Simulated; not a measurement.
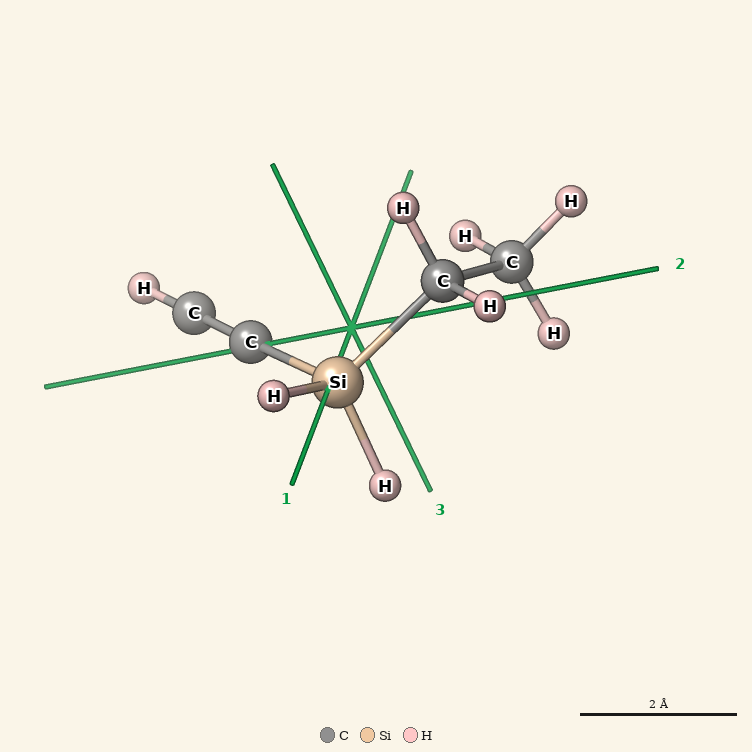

The three principal axes of inertia are drawn and numbered. Depth is shown by fading: the farther an atom, the more it takes the colour of the background. The computed structure is the end point of a PBE-D4/def2-SVP optimisation. No frequency run is at hand to confirm it as a minimum. Masses are those of the most abundant isotopes; constants are for the rigid equilibrium geometry.

> Which line is the a axis (least moment of inertia), which b and which c?

a is line 2, b is line 1, c is line 3; the moments are 83.6, 212, 272 u Å².

> What kind of rotor is it, and what are its rotational constants in cm⁻¹?

An asymmetric top (C1): A = 0.202, B = 0.0795, C = 0.0621 cm⁻¹. Ray's parameter κ is −0.75, nearer the prolate limit.

Run time: the calculation behind this (13 atoms in its input) took 8 s of wall time on 4 threads of Arm Neoverse V2. The host was shared, so the time is rough. The program was a development build.
